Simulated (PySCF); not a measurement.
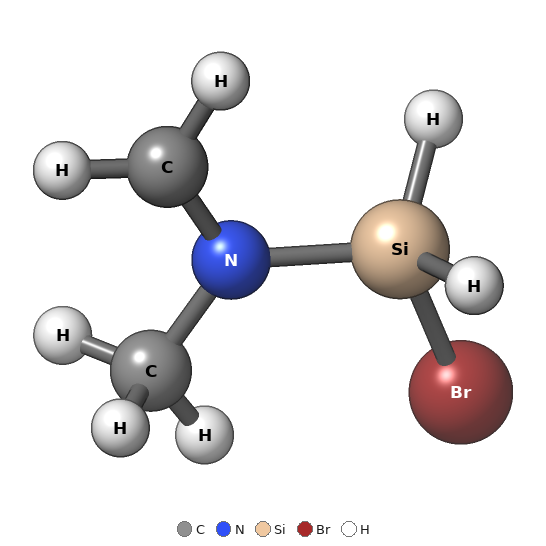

The species is neutral and a spin doublet. The geometry was computed by an optimisation with GFN2-xTB. No frequency run is at hand to confirm it as a minimum. Properties computed with UKS B3LYP, def2-TZVP-core on Br, pcH-1 on C H N Si, non-relativistic (PySCF 2.14.0).

What does the calculation give?

The species is C₂H₇BrNSi (`[CH2]N(C)[SiH2]Br`).
- ⟨S²⟩ of the determinant: 0.753
- isotropic g value: 2.00289

The geometry is semi-empirical. Around Br, Si such bond lengths and angles can be off by a tenth of an ångström or more and by several degrees, and values that hang on the shape move with them.

The PySCF run behind this (12 atoms in its input) took 2.1 min of wall time on one thread of Arm Neoverse V1, with a peak memory of 1 GiB. The host was shared with other jobs, which can slow a run.
